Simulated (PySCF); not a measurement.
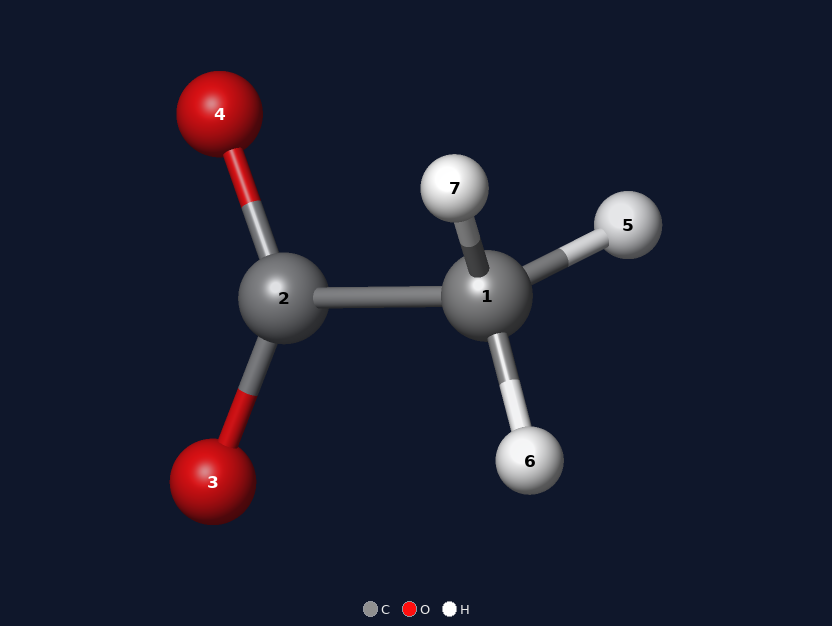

Charge −1, singlet. The geometry was computed by an optimisation with PBE0-D3(BJ)/def2-SVP. No frequency run is at hand to confirm it as a minimum.

**How are the neighbours of atom 1 arranged?**

C1 has 4 neighbours (C2 at 1.57, H5 at 1.10, H6 at 1.10, H7 at 1.10 Å); the arrangement is tetrahedral.

**Describe the coordination of atom 2.**

C2 has 3 neighbours (C1 at 1.57, O3 at 1.25, O4 at 1.25 Å); the arrangement is trigonal planar.

Run time: the PBE0-D3(BJ)/def2-SVP geometry optimisation behind this (7 atoms in its input) took 12 s of wall time on one thread of Arm Neoverse V1, with a peak memory of 0.29 GiB. The host was shared with other jobs, which can slow a run.
